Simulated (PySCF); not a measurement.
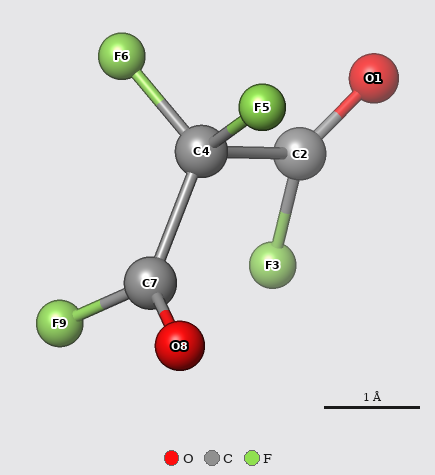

Figure 1. The structure (ball-and-stick view, seen at a tilt; atoms are numbered from 1 in the order of the input).

## NMR shielding calculation, with input and output: C₃F₄O₂

C₃F₄O₂, SMILES O=C(F)C(F)(F)C(=O)F, computed with GIAO PBE0/pcSseg-1 NMR shielding, non-relativistic, gas phase (PySCF 2.14.0).

The geometry comes from this level: GFN2-xTB, MD frame at 425 fs, 400 K. It belongs to a series of runs on one base structure; here: MD frame at 425 fs, 400 K. Figures and captions count atoms from 1; the log counts them from 0 in places.

The input
```
{"job": {"kind": "nmr", "xc": "PBE0", "basis": "pcSseg-1", "pop": false}, "charge": 0, "multiplicity": 1}
O     -2.127800    -1.769600     0.279000
C     -1.180800    -1.232500    -0.150100
F     -0.766400    -1.295200    -1.455000
C     -0.034300    -0.374100     0.584000
F     -0.622100     0.448800     1.447300
F      0.582000    -1.171300     1.438400
C      0.786200     0.526400    -0.359100
O      0.706500     1.689100    -0.506900
F      1.708600    -0.106700    -1.003200
```

The first line tells a small driver script what to run in PySCF; the rest is the geometry in Å.

Launched with:
```bash
OMP_NUM_THREADS=1 python <driver script> task.json out
```

Output
```
coarse grid: 9776 points
cycle   1  E = -662.8920465575  dE =  1.988e+00  |g| = 1.481e+00  |ddm| = 2.842e+00
cycle   2  E = -661.2614766079  dE =  1.631e+00  |g| = 3.390e+00  |ddm| = 2.792e+00
cycle   3  E = -663.2719082701  dE = -2.010e+00  |g| = 3.571e-01  |ddm| = 2.156e+00
cycle   4  E = -663.2849994692  dE = -1.309e-02  |g| = 2.182e-01  |ddm| = 3.045e-01
cycle   5  E = -663.2924307863  dE = -7.431e-03  |g| = 2.430e-02  |ddm| = 1.111e-01
cycle   6  E = -663.2925153658  dE = -8.458e-05  |g| = 1.340e-02  |ddm| = 2.167e-02
cycle   7  E = -663.2925424197  dE = -2.705e-05  |g| = 4.253e-03  |ddm| = 8.500e-03
cycle   8  E = -663.2925454177  dE = -2.998e-06  |g| = 1.218e-03  |ddm| = 2.848e-03
final grid: 102456 points
cycle   9  E = -663.3919007807  dE = -1.351e-05  |g| = 1.478e-02  |ddm| = 2.064e-02
cycle  10  E = -663.3917721586  dE =  1.286e-04  |g| = 3.067e-02  |ddm| = 2.373e-02
cycle  11  E = -663.3919379612  dE = -1.658e-04  |g| = 2.002e-03  |ddm| = 1.658e-02
cycle  12  E = -663.3919385808  dE = -6.196e-07  |g| = 2.061e-04  |ddm| = 1.129e-03
cycle  13  E = -663.3919385868  dE = -6.038e-09  |g| = 8.671e-05  |ddm| = 1.783e-04
cycle  14  E = -663.3919385879  dE = -1.102e-09  |g| = 3.951e-05  |ddm| = 6.810e-05
cycle  15  E = -663.3919385882  dE = -2.335e-10  |g| = 1.417e-05  |ddm| = 2.697e-05
```

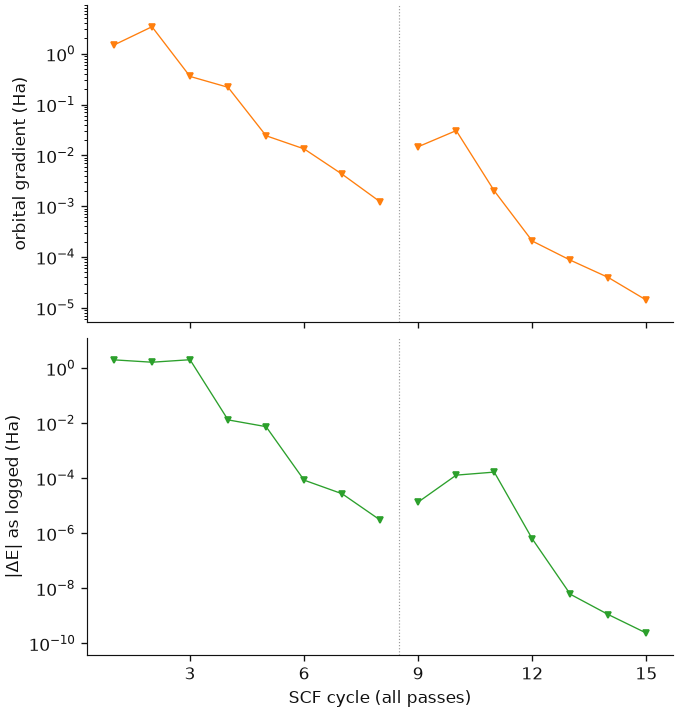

Figure 2. Convergence of the self-consistent field: orbital gradient and size of the energy change against the SCF cycle. The dotted line marks the change from a coarse to the final integration grid. The first 8 cycles use a coarse grid, the final grid takes over at cycle 9, and the field converges after 15 cycles in all.

```
converged SCF energy = -663.3919385882

GIAO shielding tensors (ppm)
atom      isotropic    diamagn.    paramagn.     s11        s22        s33       span
  0 O     -103.957     396.199    -500.156   -337.050   -223.195    248.375    585.426
  1 C       27.180     251.755    -224.575    -90.900     43.693    128.747    219.647
  2 F      101.037     476.299    -375.261   -139.923    178.924    264.111    404.035
  3 C       75.355     238.756    -163.400     64.252     74.238     87.575     23.323
  4 F      283.295     471.553    -188.258    192.283    317.419    340.182    147.900
  5 F      287.253     469.497    -182.243    193.594    315.598    352.568    158.974
  6 C       29.604     249.151    -219.548    -86.867     57.363    118.315    205.182
  7 O     -138.647     398.721    -537.368   -387.613   -303.944    275.615    663.228
  8 F      146.661     473.476    -326.814    -73.205    243.853    269.336    342.541
```

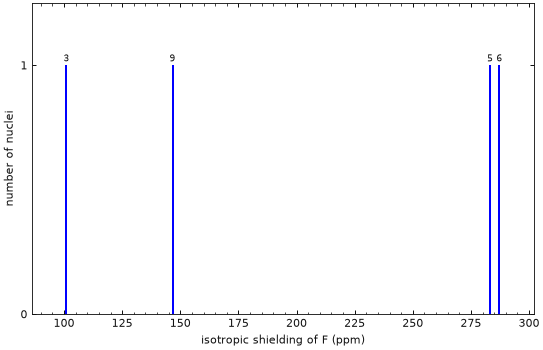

Figure 3. Isotropic shieldings of the fluorine nuclei in this fixed geometry, labelled by atom number; shielding grows to the right, so chemical shift grows to the left. The least shielded is F3 (101.0 ppm), the most shielded F6 (287.3 ppm).

Results in brief

- outcome: converged
- total energy: −663.391939 hartree
- HOMO: −9.95 eV
- LUMO: −2.45 eV
- dipole moment: 1.00 D
- isotropic shielding, O: −138.6 to −104.0 ppm
- isotropic shielding, C: 27.2 to 75.4 ppm
- isotropic shielding, F: 101.0 to 287.3 ppm
- hardware: 1 CPU thread, shared host
- wall time: 40 s
- peak memory: 0.79 GiB

Hardware: one thread of Intel Xeon at 2.5 GHz. The machine was shared with other jobs.
